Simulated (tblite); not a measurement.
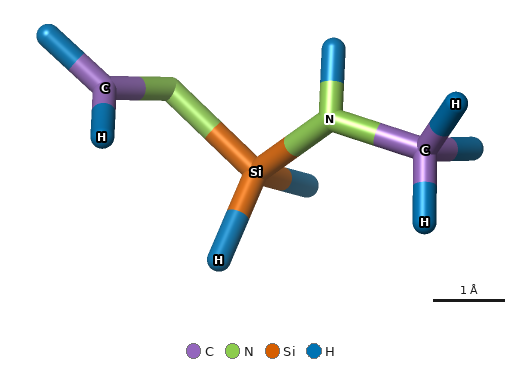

Fig. 1: The structure as given in the input (stick view, seen at a tilt). Bond lengths as drawn: C–H 1.09 to 1.11 Å, C–N 1.29 to 1.45 Å, H–N 1.03 Å, H–Si 1.47 to 1.48 Å and N–Si 1.70 to 1.71 Å.

# Run report: C₂H₈N₂Si, geometry relaxation

- system: C₂H₈N₂Si
- method: GFN2-xTB geometry optimisation, dihedral held, gas phase (tblite 0.8.0)

Input
```
{"job": {"kind": "relax", "xc": "GFN2-xTB", "basis": "xTB"}, "charge": 0, "multiplicity": 1}
C      2.523500    -0.292200     0.461100
N      1.543700    -1.128900     0.346200
Si     0.258400    -0.676000    -0.683300
N     -0.666300     0.313100     0.341000
C     -2.009100     0.778400     0.075100
H      3.364300    -0.534800     1.112000
H      2.570400     0.692200    -0.055800
H     -0.548000    -1.846800    -1.056800
H      0.744800     0.125800    -1.825200
H     -0.667300    -0.178500     1.249400
H     -2.041700     1.374200    -0.852900
H     -2.722700    -0.051400    -0.023500
H     -2.354500     1.425400     0.895000
```

The first line tells a small driver script what to run in tblite; the rest is the geometry in Å.

Run as:
```bash
OMP_NUM_THREADS=1 python <driver script> task.json out
```

Output
```
step      E/eV     max force
  0    -433.04722    3.417
  1    -433.12830    3.143
  2    -433.18797    0.590
  3    -433.20097    0.460
  4    -433.23792    0.520
  5    -433.25891    0.611
  6    -433.28888    0.529
  7    -433.30842    0.431
  8    -433.32903    0.375
  9    -433.34577    0.333
 10    -433.35772    0.340
 11    -433.36508    0.272
 12    -433.37064    0.284
 13    -433.37638    0.289
 14    -433.38276    0.230
 15    -433.38811    0.230
 16    -433.39215    0.184
 17    -433.39604    0.200
 18    -433.39979    0.189
 19    -433.40260    0.199
 20    -433.40478    0.178
 21    -433.40695    0.137
 22    -433.40935    0.177
 23    -433.41200    0.183
 24    -433.41432    0.163
 25    -433.41645    0.163
 26    -433.41882    0.171
 27    -433.42106    0.154
 28    -433.42285    0.137
 29    -433.42441    0.114
 30    -433.42615    0.109
 31    -433.42825    0.131
 32    -433.43028    0.107
 33    -433.43176    0.104
 34    -433.43303    0.111
 35    -433.43442    0.123
 36    -433.43610    0.128
 37    -433.43820    0.120
 38    -433.44058    0.106
 39    -433.44313    0.145
 40    -433.44604    0.165
 41    -433.44972    0.233
 42    -433.45141    0.257
 43    -433.45606    0.239
 44    -433.45848    0.220
 45    -433.46255    0.133
 46    -433.46430    0.134
 47    -433.46951    0.199
 48    -433.47198    0.155
 49    -433.47479    0.201
 50    -433.47723    0.150
 51    -433.47939    0.127
 52    -433.48105    0.102
 53    -433.48152    0.064
 54    -433.48208    0.061
 55    -433.48260    0.080
 56    -433.48327    0.099
 57    -433.48380    0.089
 58    -433.48406    0.071
 59    -433.48420    0.052
 60    -433.48428    0.049
 61    -433.48440    0.052
 62    -433.48446    0.050
 63    -433.48457    0.050
 64    -433.48468    0.051
 65    -433.48483    0.052
 66    -433.48506    0.050
 67    -433.48535    0.050
 68    -433.48557    0.050
 69    -433.48571    0.050
 70    -433.48582    0.063
 71    -433.48592    0.050
 72    -433.48604    0.058
 73    -433.48618    0.057
 74    -433.48643    0.049
 75    -433.48655    0.049
 76    -433.48673    0.051
 77    -433.48683    0.049
 78    -433.48694    0.049
 79    -433.48698    0.047
 80    -433.48702    0.048
 81    -433.48706    0.047
 82    -433.48710    0.047
 83    -433.48714    0.047
 84    -433.48721    0.050
 85    -433.48730    0.053
 86    -433.48738    0.052
 87    -433.48743    0.049
 88    -433.48744    0.049
 89    -433.48745    0.049
```

Trajectory as extended XYZ (Å, eV, eV/Å), 17 of the 90 frames kept, from step=0 to step=89
```
13
Properties=species:S:1:pos:R:3:forces:R:3 step=0 energy=-433.04722
C     2.5235   -0.2922    0.4611   -1.4950  -1.2890  -0.0960
N     1.5437   -1.1289    0.3462    2.9510   1.6410   0.5230
Si    0.2584   -0.6760   -0.6833   -0.7480  -0.2150  -1.5800
N    -0.6663    0.3131    0.3410   -0.6940   0.1790   1.4000
C    -2.0091    0.7784    0.0751   -0.2340   0.2720  -0.1840
H     3.3643   -0.5348    1.1120   -0.2380   0.0040  -0.0880
H     2.5704    0.6922   -0.0558    0.0490  -0.6660   0.2760
H    -0.5480   -1.8468   -1.0568    0.3690  -0.1160  -0.1500
H     0.7448    0.1258   -1.8252   -0.2410  -0.1200   0.1040
H    -0.6673   -0.1785    1.2494   -0.0640   0.6900  -0.3020
H    -2.0417    1.3742   -0.8529    0.1800  -0.3430   0.3340
H    -2.7227   -0.0514   -0.0235    0.0230   0.1130  -0.0660
H    -2.3545    1.4254    0.8950    0.1430  -0.1500  -0.1690
13
Properties=species:S:1:pos:R:3:forces:R:3 step=6 energy=-433.28888
C     2.5478   -0.3081    0.4703   -0.0760   0.1220  -0.0560
N     1.5664   -1.0585    0.2989    0.1160  -0.5120   0.0680
Si    0.2070   -0.6737   -0.7219   -0.0340   0.0060   0.1770
N    -0.7007    0.3002    0.3821   -0.1380  -0.2060   0.2310
C    -2.0302    0.7752    0.0874   -0.0040   0.0490  -0.1370
H     3.3819   -0.5682    1.1173   -0.1650  -0.1740   0.0490
H     2.6100    0.6609   -0.0127    0.3460   0.3260  -0.1010
H    -0.4619   -1.9276   -1.1186    0.2610   0.1360   0.0110
H     0.6760    0.1329   -1.8557   -0.2910   0.0360  -0.0060
H    -0.6903   -0.0665    1.3309    0.1750   0.1130  -0.1600
H    -1.9914    1.3359   -0.8415   -0.0470   0.0920  -0.0870
H    -2.7544   -0.0360   -0.0433   -0.0710   0.0110   0.0690
H    -2.3648    1.4342    0.8895   -0.0720   0.0000  -0.0580
13
Properties=species:S:1:pos:R:3:forces:R:3 step=11 energy=-433.36508
C     2.5641   -0.3080    0.4589    0.0290  -0.0630   0.1210
N     1.5805   -1.0586    0.2921    0.0810   0.1440  -0.2160
Si    0.1989   -0.6766   -0.6984   -0.0160   0.0770   0.0590
N    -0.7478    0.2479    0.4055    0.0320   0.0590  -0.0540
C    -2.0503    0.7732    0.0777    0.0190  -0.0390   0.0040
H     3.3674   -0.6454    1.1032    0.1370  -0.0110   0.1180
H     2.7020    0.6911    0.0240   -0.0320  -0.1690  -0.0500
H    -0.3321   -1.9625   -1.1623    0.0290  -0.0120   0.0850
H     0.5377    0.1497   -1.8702   -0.1570   0.0630   0.1260
H    -0.6651    0.0312    1.3894    0.0250  -0.0740  -0.1140
H    -1.9681    1.3283   -0.8559   -0.0940  -0.0290   0.0040
H    -2.7996   -0.0156   -0.0462   -0.0640   0.0010  -0.0450
H    -2.3919    1.4459    0.8646    0.0110   0.0530  -0.0400
13
Properties=species:S:1:pos:R:3:forces:R:3 step=17 energy=-433.39604
C     2.6102   -0.3301    0.4718   -0.0390   0.0510   0.0260
N     1.5965   -1.0299    0.2762    0.0630  -0.0310  -0.0610
Si    0.1961   -0.6655   -0.6910    0.1020   0.0690   0.0370
N    -0.7672    0.2495    0.3984    0.0170   0.0250  -0.1050
C    -2.0704    0.7689    0.0682   -0.0290   0.0270   0.0010
H     3.4096   -0.7025    1.1176   -0.1310   0.0620  -0.0820
H     2.7586    0.6700    0.0429    0.1460  -0.1330   0.0310
H    -0.2508   -1.9862   -1.1394   -0.0260  -0.0340   0.0590
H     0.3976    0.2084   -1.8489    0.0020   0.0610  -0.0450
H    -0.6494    0.0444    1.3768   -0.1400  -0.0440   0.0980
H    -1.9960    1.3118   -0.8725   -0.0070  -0.0220  -0.0540
H    -2.8380   -0.0059   -0.0550    0.0620  -0.0210   0.0740
H    -2.4009    1.4675    0.8369   -0.0200  -0.0110   0.0210
13
Properties=species:S:1:pos:R:3:forces:R:3 step=22 energy=-433.40935
C     2.6247   -0.3402    0.4700    0.0070   0.0440   0.0520
N     1.6008   -1.0212    0.2737    0.0260  -0.0410  -0.0800
Si    0.2116   -0.6474   -0.6973   -0.1680   0.0450   0.0320
N    -0.7637    0.2663    0.3888   -0.0320   0.0200   0.0840
C    -2.0749    0.7726    0.0609    0.0010  -0.0150  -0.0100
H     3.4125   -0.7133    1.1157    0.0350  -0.1130   0.1070
H     2.8096    0.6478    0.0480    0.0680   0.0950  -0.1320
H    -0.2406   -1.9888   -1.0993    0.0280   0.0940   0.0000
H     0.3642    0.2481   -1.8502    0.0440  -0.0490  -0.0070
H    -0.6930    0.0205    1.3660   -0.0290  -0.0330  -0.0290
H    -2.0189    1.2989   -0.8913   -0.0050  -0.0260   0.0130
H    -2.8313   -0.0154   -0.0338    0.0090  -0.0300   0.0200
H    -2.4052    1.4724    0.8307    0.0140   0.0080  -0.0510
13
Properties=species:S:1:pos:R:3:forces:R:3 step=28 energy=-433.42285
C     2.6604   -0.3429    0.4633   -0.0580  -0.0140   0.0550
N     1.6024   -0.9712    0.2697    0.0350   0.0130  -0.0480
Si    0.2032   -0.6081   -0.6868    0.0720   0.0260   0.0010
N    -0.7772    0.2896    0.4063    0.0130  -0.0410   0.0170
C    -2.0907    0.7685    0.0549    0.0110  -0.0050   0.0320
H     3.4110   -0.7765    1.1243    0.0120   0.0910  -0.0270
H     2.8996    0.6354    0.0290    0.0760  -0.1140  -0.0110
H    -0.2144   -1.9615   -1.0721   -0.0370   0.0280  -0.0370
H     0.3389    0.2650   -1.8587    0.0140  -0.0080   0.0300
H    -0.7514   -0.0169    1.3684    0.0290   0.0090   0.0120
H    -2.0412    1.2650   -0.9127   -0.0070  -0.0560  -0.0030
H    -2.8291   -0.0387   -0.0041   -0.0640   0.0370  -0.0150
H    -2.4162    1.4930    0.8011   -0.0980   0.0360  -0.0060
13
Properties=species:S:1:pos:R:3:forces:R:3 step=33 energy=-433.43176
C     2.6954   -0.3551    0.4594    0.0140   0.0480   0.0540
N     1.6066   -0.9264    0.2740   -0.0050  -0.0430   0.0140
Si    0.2077   -0.5720   -0.6778   -0.0320   0.0070   0.0490
N    -0.7965    0.2925    0.4259   -0.0510  -0.0250  -0.0250
C    -2.1118    0.7626    0.0597   -0.0190  -0.0280  -0.0430
H     3.4212   -0.8037    1.1347    0.0250  -0.0170   0.0380
H     3.0051    0.5934    0.0094    0.0000  -0.0270  -0.1000
H    -0.1993   -1.9269   -1.0719   -0.0210   0.0020  -0.0220
H     0.3150    0.2849   -1.8596    0.0310   0.0820   0.0030
H    -0.7750   -0.0393    1.3805   -0.0070   0.0530  -0.0070
H    -2.0585    1.2120   -0.9297    0.0230   0.0280  -0.0040
H    -2.8569   -0.0405    0.0132   -0.0090  -0.0090   0.0660
H    -2.4588    1.5208    0.7674    0.0520  -0.0710  -0.0230
13
Properties=species:S:1:pos:R:3:forces:R:3 step=39 energy=-433.44313
C     2.7263   -0.3692    0.4555   -0.0950   0.0160   0.0150
N     1.6055   -0.8931    0.3148    0.0030  -0.0220  -0.0010
Si    0.2217   -0.5396   -0.6640   -0.0660  -0.0420  -0.0220
N    -0.8250    0.2791    0.4301    0.0340   0.0230  -0.0160
C    -2.1373    0.7407    0.0497    0.0140   0.0230   0.0590
H     3.4332   -0.7998    1.1651   -0.0370   0.0060  -0.0180
H     3.0785    0.5233   -0.0726    0.0180  -0.0490  -0.0610
H    -0.2278   -1.8760   -1.0917    0.1170   0.0420   0.0000
H     0.3557    0.3409   -1.8331    0.0270   0.0210   0.0790
H    -0.7994   -0.0366    1.3882   -0.0150   0.0280   0.0270
H    -2.0704    1.1707   -0.9491   -0.1000  -0.0970   0.0400
H    -2.8932   -0.0561    0.0555    0.0710   0.0190  -0.1110
H    -2.4746    1.5186    0.7380    0.0280   0.0330   0.0090
13
Properties=species:S:1:pos:R:3:forces:R:3 step=44 energy=-433.45848
C     2.7604   -0.3941    0.4415    0.0170   0.0390   0.0480
N     1.6001   -0.8297    0.3591   -0.1970  -0.0970  -0.0010
Si    0.2307   -0.5005   -0.6436   -0.0310   0.0910   0.0760
N    -0.8604    0.2631    0.4412   -0.0140   0.0650   0.0310
C    -2.1698    0.7160    0.0487    0.0200   0.0010  -0.0340
H     3.4220   -0.8038    1.2044    0.0340   0.0270  -0.0290
H     3.1908    0.3942   -0.1859   -0.0010  -0.0470  -0.0440
H    -0.1823   -1.8221   -1.1260    0.0980  -0.0720  -0.0300
H     0.3718    0.4358   -1.7628    0.0340   0.0260  -0.0360
H    -0.8357    0.0041    1.4150    0.0620  -0.0530   0.0060
H    -2.1208    1.0843   -0.9717    0.0110   0.0500  -0.0660
H    -2.9307   -0.0740    0.0744    0.0340  -0.0160   0.0780
H    -2.4865    1.5336    0.6990   -0.0670  -0.0130   0.0000
13
Properties=species:S:1:pos:R:3:forces:R:3 step=50 energy=-433.47723
C     2.7492   -0.4321    0.4286    0.0370   0.0360   0.0550
N     1.5600   -0.7940    0.4325   -0.0310  -0.0440   0.0490
Si    0.2352   -0.4541   -0.6246    0.0330   0.0200   0.1200
N    -0.8747    0.2896    0.4527   -0.0510  -0.0120  -0.0040
C    -2.1964    0.7024    0.0457    0.0460  -0.0070   0.0450
H     3.4187   -0.7739    1.2166   -0.0090  -0.0280  -0.0150
H     3.2002    0.2349   -0.3120    0.0240  -0.0040  -0.0500
H    -0.0926   -1.7752   -1.1740   -0.0170  -0.0130  -0.0180
H     0.4478    0.5224   -1.6895    0.0020   0.0580  -0.1380
H    -0.8293    0.0166    1.4260   -0.0750   0.0430  -0.1210
H    -2.1594    1.0372   -0.9921    0.0040  -0.0700   0.1070
H    -2.9366   -0.1055    0.1220    0.0540   0.0440  -0.0290
H    -2.5341    1.5381    0.6639   -0.0170  -0.0230   0.0000
13
Properties=species:S:1:pos:R:3:forces:R:3 step=56 energy=-433.48327
C     2.7679   -0.4558    0.4242   -0.0290   0.0430   0.0160
N     1.5591   -0.7467    0.4748    0.0310   0.0420   0.0090
Si    0.2539   -0.4028   -0.6066   -0.0510  -0.0780  -0.0330
N    -0.8927    0.3029    0.4556    0.0080   0.0020   0.0080
C    -2.2177    0.6898    0.0471   -0.0040  -0.0020  -0.0080
H     3.4284   -0.7720    1.2290    0.0190  -0.0350  -0.0180
H     3.2415    0.1226   -0.3777    0.0020  -0.0350   0.0220
H    -0.0613   -1.7221   -1.1869    0.0140   0.0740   0.0210
H     0.4743    0.5802   -1.6721    0.0010   0.0000  -0.0280
H    -0.8643    0.0147    1.4216    0.0130   0.0110   0.0350
H    -2.1903    0.9804   -1.0000   -0.0130   0.0190  -0.0130
H    -2.9451   -0.1225    0.1547   -0.0120  -0.0250  -0.0120
H    -2.5679    1.5416    0.6366    0.0210  -0.0160   0.0010
13
Properties=species:S:1:pos:R:3:forces:R:3 step=61 energy=-433.48440
C     2.7747   -0.4645    0.4232   -0.0220   0.0440   0.0160
N     1.5596   -0.7251    0.4855    0.0100   0.0460   0.0150
Si    0.2556   -0.3867   -0.6005    0.0090  -0.0120  -0.0250
N    -0.9020    0.3007    0.4602    0.0050   0.0020  -0.0110
C    -2.2270    0.6813    0.0457    0.0000  -0.0030   0.0010
H     3.4320   -0.7699    1.2352    0.0000  -0.0420  -0.0190
H     3.2599    0.0771   -0.3966    0.0010  -0.0200   0.0080
H    -0.0454   -1.6968   -1.1971   -0.0130  -0.0070   0.0040
H     0.4777    0.5983   -1.6671   -0.0050  -0.0050   0.0100
H    -0.8701    0.0291    1.4312    0.0160   0.0040   0.0020
H    -2.2012    0.9625   -1.0045   -0.0010   0.0090   0.0060
H    -2.9547   -0.1307    0.1609    0.0080  -0.0080  -0.0070
H    -2.5750    1.5388    0.6274   -0.0090  -0.0090   0.0010
13
Properties=species:S:1:pos:R:3:forces:R:3 step=67 energy=-433.48535
C     2.7788   -0.4822    0.4219   -0.0030   0.0340   0.0360
N     1.5545   -0.6857    0.5049   -0.0150   0.0320   0.0110
Si    0.2628   -0.3559   -0.5992   -0.0040  -0.0450   0.0060
N    -0.9074    0.3102    0.4590   -0.0140   0.0220   0.0100
C    -2.2393    0.6664    0.0469   -0.0060   0.0090  -0.0120
H     3.4274   -0.7654    1.2485    0.0050  -0.0490  -0.0080
H     3.2816   -0.0143   -0.4300    0.0190   0.0080  -0.0260
H    -0.0374   -1.6617   -1.2073    0.0010   0.0020  -0.0040
H     0.4974    0.6375   -1.6528   -0.0030   0.0020  -0.0160
H    -0.8610    0.0551    1.4340    0.0010   0.0050  -0.0130
H    -2.2211    0.9454   -1.0038    0.0110  -0.0030  -0.0150
H    -2.9526   -0.1585    0.1643    0.0160   0.0090   0.0060
H    -2.6023    1.5224    0.6218   -0.0070  -0.0250   0.0260
13
Properties=species:S:1:pos:R:3:forces:R:3 step=72 energy=-433.48604
C     2.7808   -0.4846    0.4243    0.0210   0.0450   0.0190
N     1.5543   -0.6744    0.4963   -0.0340   0.0130   0.0450
Si    0.2594   -0.3499   -0.6029    0.0170  -0.0310  -0.0290
N    -0.9033    0.3276    0.4574    0.0280  -0.0050   0.0020
C    -2.2397    0.6663    0.0460    0.0150  -0.0020   0.0130
H     3.4170   -0.7694    1.2602    0.0080  -0.0470  -0.0140
H     3.2988   -0.0278   -0.4253    0.0060   0.0040  -0.0180
H    -0.0441   -1.6617   -1.1977    0.0030   0.0120  -0.0030
H     0.4870    0.6376   -1.6648   -0.0080  -0.0130  -0.0060
H    -0.8546    0.0610    1.4294   -0.0120   0.0180   0.0000
H    -2.2212    0.9533   -1.0029   -0.0150   0.0110   0.0090
H    -2.9379   -0.1706    0.1579   -0.0180  -0.0230  -0.0180
H    -2.6169    1.5068    0.6331   -0.0110   0.0150   0.0020
13
Properties=species:S:1:pos:R:3:forces:R:3 step=78 energy=-433.48694
C     2.7750   -0.4868    0.4297    0.0000   0.0420   0.0170
N     1.5481   -0.6787    0.4967    0.0000   0.0210   0.0070
Si    0.2589   -0.3531   -0.6094   -0.0030  -0.0240  -0.0080
N    -0.8914    0.3443    0.4525   -0.0070  -0.0060  -0.0080
C    -2.2345    0.6660    0.0488   -0.0070   0.0050  -0.0030
H     3.4076   -0.7723    1.2680    0.0130  -0.0440  -0.0160
H     3.2950   -0.0276   -0.4176    0.0060  -0.0010  -0.0090
H    -0.0538   -1.6657   -1.1961    0.0020  -0.0020   0.0090
H     0.4774    0.6201   -1.6865    0.0110  -0.0030   0.0070
H    -0.8371    0.0869    1.4266    0.0020   0.0010   0.0070
H    -2.2208    0.9824   -0.9918   -0.0110   0.0090   0.0020
H    -2.9174   -0.1881    0.1337    0.0050   0.0030  -0.0040
H    -2.6285    1.4833    0.6572   -0.0100  -0.0020  -0.0030
13
Properties=species:S:1:pos:R:3:forces:R:3 step=83 energy=-433.48714
C     2.7743   -0.4816    0.4300   -0.0170   0.0400   0.0180
N     1.5498   -0.6921    0.4893    0.0110   0.0220   0.0040
Si    0.2563   -0.3642   -0.6115    0.0060  -0.0180  -0.0010
N    -0.8887    0.3423    0.4505   -0.0070   0.0160   0.0030
C    -2.2311    0.6708    0.0486   -0.0060  -0.0070   0.0000
H     3.4082   -0.7753    1.2649    0.0090  -0.0380  -0.0250
H     3.2905    0.0020   -0.4066   -0.0010  -0.0100   0.0000
H    -0.0639   -1.6790   -1.1883    0.0060  -0.0030   0.0060
H     0.4755    0.6048   -1.6917    0.0080  -0.0010  -0.0010
H    -0.8335    0.0859    1.4251   -0.0060   0.0040  -0.0070
H    -2.2184    0.9986   -0.9887    0.0040  -0.0010   0.0040
H    -2.9131   -0.1847    0.1245   -0.0100   0.0060  -0.0050
H    -2.6265    1.4822    0.6641    0.0030  -0.0090   0.0040
13
Properties=species:S:1:pos:R:3:forces:R:3 step=89 energy=-433.48745
C     2.7767   -0.4864    0.4280   -0.0020   0.0430   0.0200
N     1.5513   -0.6889    0.4928   -0.0120   0.0320   0.0160
Si    0.2582   -0.3582   -0.6080    0.0030  -0.0300  -0.0110
N    -0.8901    0.3538    0.4478    0.0000  -0.0020   0.0030
C    -2.2366    0.6689    0.0478    0.0010   0.0010   0.0000
H     3.4124   -0.7786    1.2620    0.0070  -0.0430  -0.0230
H     3.2927   -0.0113   -0.4131    0.0020  -0.0040  -0.0060
H    -0.0609   -1.6758   -1.1798   -0.0020   0.0020   0.0030
H     0.4880    0.6043   -1.6918   -0.0020   0.0020   0.0020
H    -0.8332    0.1009    1.4232   -0.0020   0.0020  -0.0010
H    -2.2279    1.0091   -0.9854    0.0080  -0.0010  -0.0020
H    -2.9099   -0.1943    0.1136    0.0010  -0.0040  -0.0040
H    -2.6411    1.4677    0.6732   -0.0020   0.0020   0.0010
```

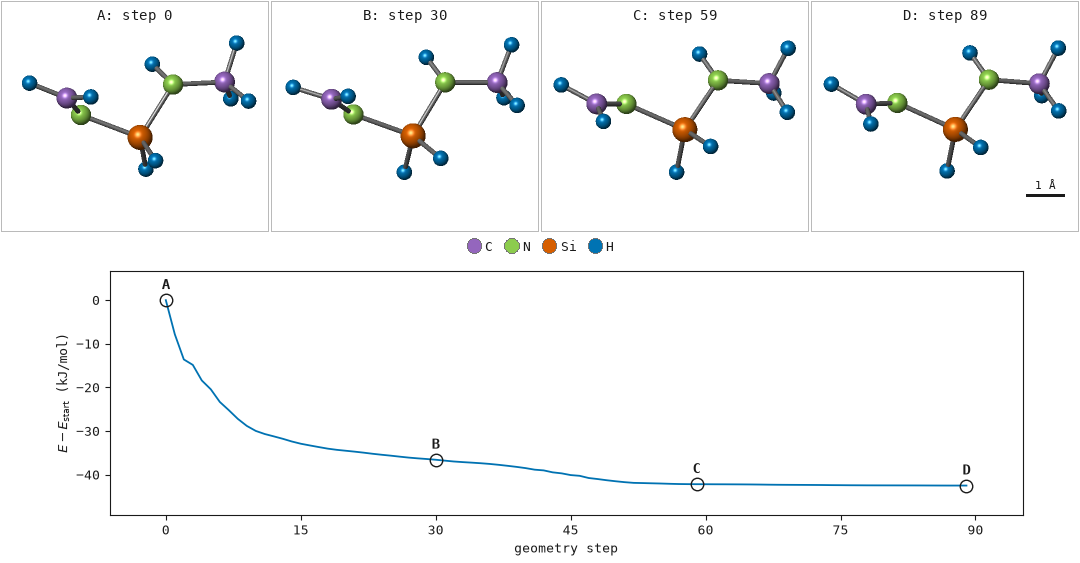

Fig. 2: Frames of the relaxation (ball-and-stick view, seen at a tilt) above the curves, on which the letters mark them (steps are counted from 0).

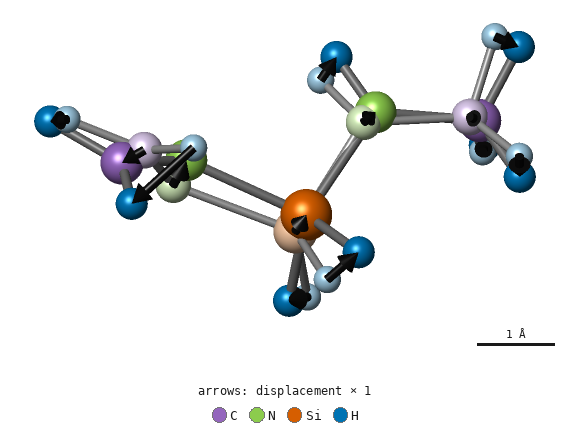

Fig. 3: Start (faint) and end (solid) with the displacements as black arrows, at true length (ball-and-stick view, seen at a tilt). The two geometries are laid on each other by the best rigid fit. The energy falls by 42.5 kJ/mol in 89 geometry steps. The largest force component goes from 3 to 0.043 eV/Å. H7 moves most after the best rigid fit: 1.09 Å. By element the largest moves are H 1.09 Å, N 0.45 Å, C 0.34 Å, Si 0.32 Å. Among the contacts that change: C1–N2 1.294 → 1.244 Å, N4–H10 1.033 → 1.009 Å, N2–Si3 1.708 → 1.730 Å, C1–H7 1.113 → 1.095 Å. Among the angles that change: C1–N2–Si3 116.9° → 132.2°, Si3–N4–H10 104.7° → 117.0°, N4–Si3–H8 108.6° → 117.8°. (Atoms are counted from 1 in the order of the input.)

Results in brief

- outcome: converged
- total energy: −433.4875 eV
- hardware: 1 CPU thread, shared host
- wall time: 0.95 s
- peak memory: 0.18 GiB

Hardware used: one thread of Arm Neoverse V1. The machine was shared with other jobs.
